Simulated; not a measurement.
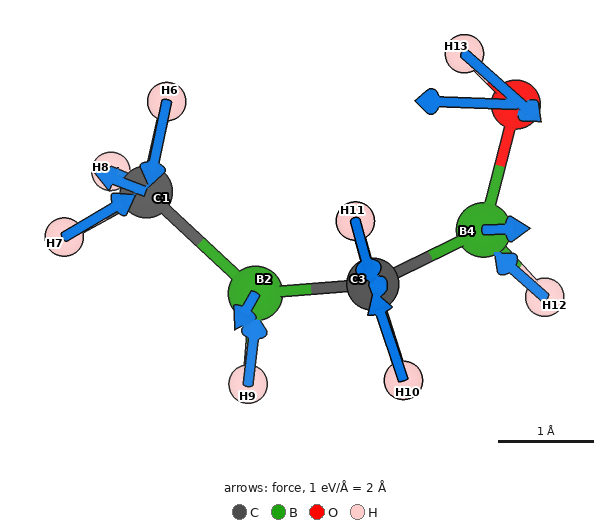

Starting geometry of C₂H₈B₂O with the computed forces as blue arrows. Style: ball-and-stick. Shown face on.

The start comes from PBE-D4/def2-SVP.

All numbers below come from RKS PBE0-D4/def2-TZVP. Settings: force threshold 0.005 eV/Å; at most 150 steps.

Is this structure relaxed? If not, where do the atoms go?

Answer. It isn't relaxed: the largest force vector, on the O atom, is 0.73 eV/Å. The final displacements have little in common with the starting forces (cosine between the two patterns 0.13). The energy falls by 4.63 kJ/mol in 13 accepted moves (14 points after the start). Largest force component: 0.58 eV/Å at the start, 0.0044 eV/Å at the end. The line search rejected the trial step at point 12 of the run, counted from 0. An H atom moves most after the best rigid fit: 0.29 Å. By element the largest moves are H 0.29 Å, O 0.20 Å, C 0.11 Å, B 0.04 Å. Among the contacts that change: B–H 1.223 → 1.203 Å, C–H 1.118 → 1.100 Å, H–O 0.976 → 0.962 Å, B–C 1.585 → 1.573 Å. Bond angles that change, for instance: B–C–B 104.6° → 107.9°, B–C–H 110.5° → 108.4°. The run took 49 s on 4 threads of Arm Neoverse V1, on a shared host.
